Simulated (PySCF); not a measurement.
# C3H6NSi (SMILES [C]1=NC[SiH2]C1) (doublet): what the fields show

```xyz
11

C     0.6922   -1.4278   -0.3414
N    -0.5148   -1.5299   -0.5066
C    -1.3451   -0.3524   -0.2558
Si   -0.0899    1.0185    0.2837
C     1.4096   -0.2223    0.0916
H    -2.0842   -0.6172    0.5030
H    -1.8971   -0.1290   -1.1710
H    -0.2586    1.4560    1.6678
H     0.0014    2.1308   -0.6598
H     1.9512   -0.4064    1.0185
H     2.1408    0.0824   -0.6561
```

Geometry: GFN2-xTB.

Theory: UKS B3LYP, pcH-1 on C H N Si, non-relativistic, mean-field spin-orbit, GIAO (PySCF).

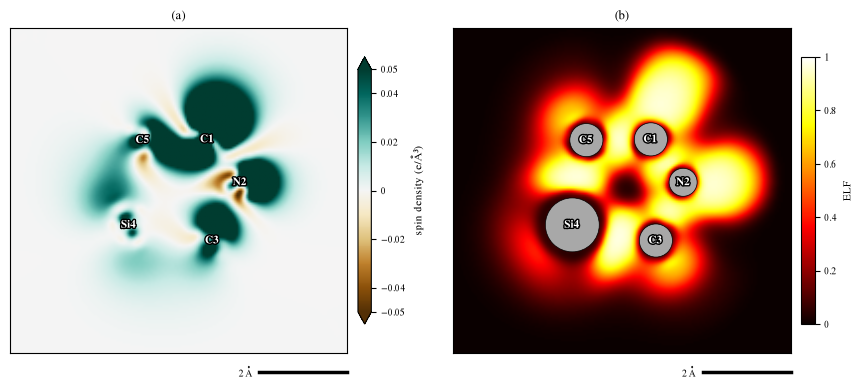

Figure 1. (a) spin density (α minus β); (b) ELF on the plane of atoms N2, C3 and Si4. Grey discs cover the atomic cores in the ELF map.

Question: Read the bonding off the picture.

Answer:
- The section cuts through C, N and Si sites.
- C–N (1.22 Å): the ELF peaks at about 0.90 between the atoms: a short, multiple covalent bond.
- C–C (1.47 Å): the ELF peaks at about 0.95 between the atoms, as expected for a shared electron pair.
- C–Si (1.94 Å): the ELF peaks at about 0.95 between the atoms, as expected for localised, covalent bonding.
- The ELF also peaks beside N2 and C1, away from the bonds: non-bonding electrons, paired or unpaired.
- The unpaired spin (1 electron) lies mostly on C1 (about 0.6), N2 (about 0.1), C5 (about 0.1) and Si4 (about 0.1), in electrons by Hirshfeld's partition.

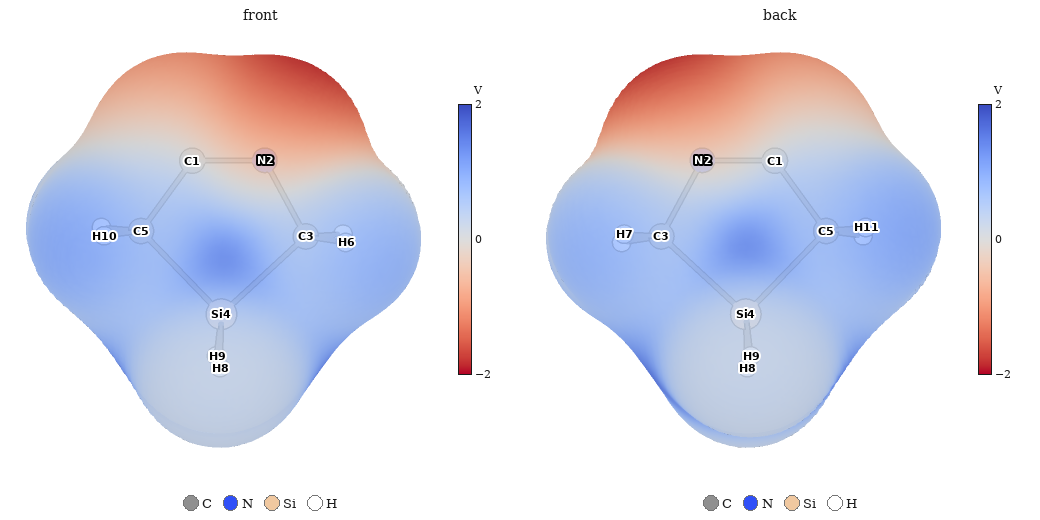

Figure 2. The electrostatic potential painted on the density surface at 0.002 e/bohr³, seen from the front and from behind; the colour scale runs from red (negative) to blue (positive).

Question: Which sites attract a positive test charge, and which a negative one?

Answer: A positive charge is drawn to the negative regions and a negative charge to the positive ones. The most negative region (about −1.8 V) lies over N2, the most positive (about +1.4 V) over Si4. N2 is a likely acceptor of a hydrogen bond.

The PySCF run behind this (11 atoms in its input) took 31 s of wall time on one thread of Arm Neoverse V1, with a peak memory of 0.67 GiB. The host was shared with other jobs, which can slow a run.
